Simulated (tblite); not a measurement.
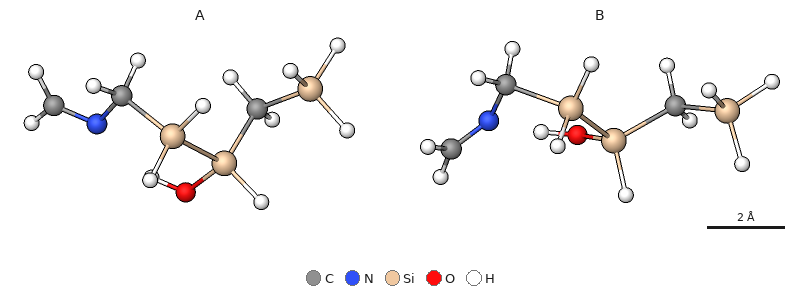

Two geometries of C$_{3}$H$_{13}$NOSi$_{3}$, drawn at one scale. One is the start of a relaxation, the other its converged end. A ball-and-stick model, seen from a free direction.

These are results of GFN2-xTB geometry optimisation, gas phase in tblite, not measurements. 

Which one is relaxed?

Structure B is the relaxed one. An H atom moves most after the best rigid fit: 2.19 Å. Largest moves by element: H 2.19 Å, O 1.62 Å, C 1.26 Å, Si 0.78 Å, N 0.23 Å. Among the contacts that change: C–N 1.494 → 1.418 Å, C–Si 1.865 → 1.940 Å, O–Si 1.683 → 1.626 Å, C–Si 1.849 → 1.902 Å. Bond angles that change, for instance: Si–Si–H 110.4° → 120.2°, C–N–C 112.9° → 121.4°, Si–C–Si 108.5° → 115.5°. Among other motions, groups turn about O–Si by about 55°, C–N by about 55°, Si–Si by about 50°. The energy falls by 0.605 eV in 274 geometry steps.

The GFN2-xTB geometry optimisation behind this (21 atoms in its input) took 2.9 s of wall time on one thread of Arm Neoverse V1, with a peak memory of 0.18 GiB. The host was shared with other jobs, which can slow a run.
